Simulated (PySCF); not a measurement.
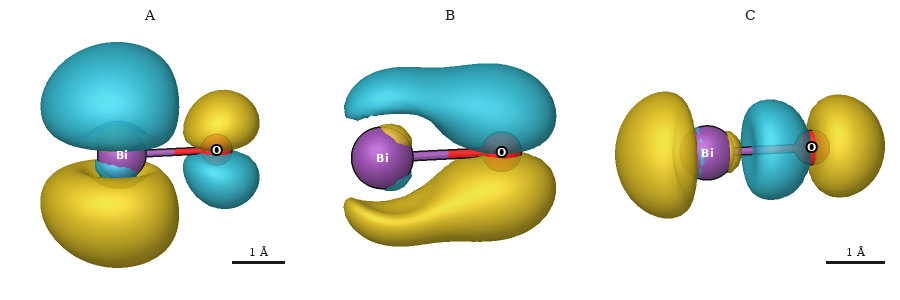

Figure 1: BiO (charge +1). Three frontier orbitals, each drawn at the value that holds 80 % of its norm (yellow and cyan are the two phases), in no order; of a degenerate pair one member is drawn.

Core potentials replace the inner electrons of Bi.

These are results of PBE0/cc-pVDZ(-PP), non-relativistic Hamiltonian with scalar-relativistic core potentials where named, at a bond length of 1.886 Å (PySCF), not measurements.

### Label each orbital by symmetry, say whether it is occupied, and order them by energy.

Orbital C: σ, occupied, −15.79 eV; shared between the atoms (Bi 35 %, O 65 %).
Orbital B: π, occupied, −15.45 eV; mainly on O (75 %).
Orbital A: π, empty, −10.05 eV; mainly on Bi (80 %).
